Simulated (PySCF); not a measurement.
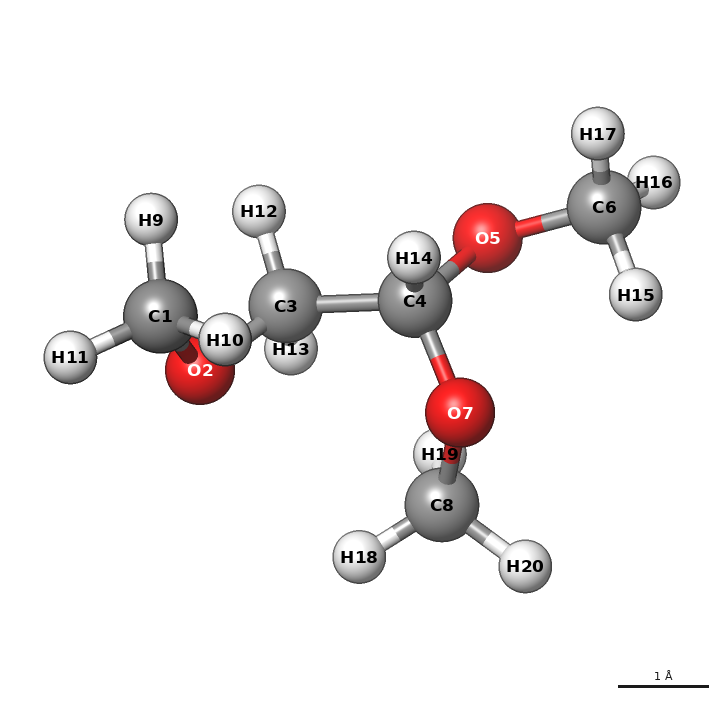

The atoms are numbered. Geometry: a frame of a GFN2-xTB molecular-dynamics simulation, not a minimum.

Estimate the angles C1–O2–C3, O2–C1–H9, O2–C1–H11, O2–C3–H12, C3–C4–O5, C4–O7–C8, O5–C4–O7, O5–C4–H14, O5–C6–H16, O5–C6–H17, O7–C8–H18, O7–C8–H19.

```json
{"angle": "C1–O2–C3", "degrees": "115.3"}
{"angle": "O2–C1–H9", "degrees": "109.0"}
{"angle": "O2–C1–H11", "degrees": "108.2"}
{"angle": "O2–C3–H12", "degrees": "113.2"}
{"angle": "C3–C4–O5", "degrees": "107.3"}
{"angle": "C4–O7–C8", "degrees": "119.3"}
{"angle": "O5–C4–O7", "degrees": "110.6"}
{"angle": "O5–C4–H14", "degrees": "113.6"}
{"angle": "O5–C6–H16", "degrees": "103.7"}
{"angle": "O5–C6–H17", "degrees": "109.7"}
{"angle": "O7–C8–H18", "degrees": "120.0"}
{"angle": "O7–C8–H19", "degrees": "104.4"}
```

Run time: the PBE0/pcSseg-1 NMR shielding run behind this (20 atoms in its input) needed 95 s on one thread (processor not recorded).
